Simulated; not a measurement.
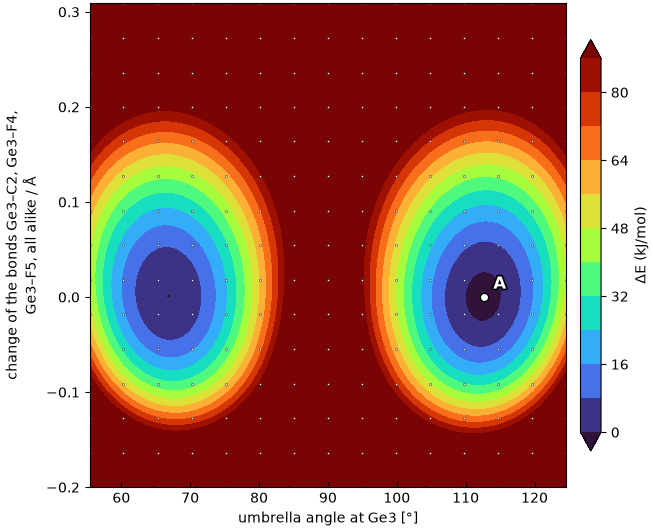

CF2GeN, SMILES N#[C][Ge]([F])[F], spin multiplicity 2. The first coordinate is: umbrella angle at Ge3 (between each of its bonds and their common axis; 90 is planar); the second: change of the bonds Ge3–C2, Ge3–F4, Ge3–F5, all alike. Nothing is relaxed (all other coordinates rigid). The scan uses a 15 × 15 grid. Points are written as (first, second). Energies are in kJ/mol, from the lowest grid point. Method: UKS PBE-D4/def2-SVP.

The picture shows filled contours, dots at the grid points, one colour for all values above the top of the scale, the well A. Between grid points the surface is interpolated.

### Where is the minimum, and how stiff is the well along each coordinate? Take the well at A.

The interpolated minimum is at the first coordinate ≈ 112.6°, the second coordinate ≈ 0.000 Å. The curvatures there are about 22 eV/rad² and 69 eV/Å², with a cross term of about −2 eV/(rad·Å). Round the minimum the two coordinates are weakly coupled (coupling −0.06 in units of the two stiffnesses). (1 eV is 96.5 kJ/mol.)

Timing: the run behind this (5 atoms in its input) took 18 min of wall time on one thread of Arm Neoverse V2. The command was `dft run input.yaml --threads 1 --pin off --max-ram 2560MiB --backend cpu --events-out ev --progress --plain --runs-dir out`. The host was shared, and the program was a development build.
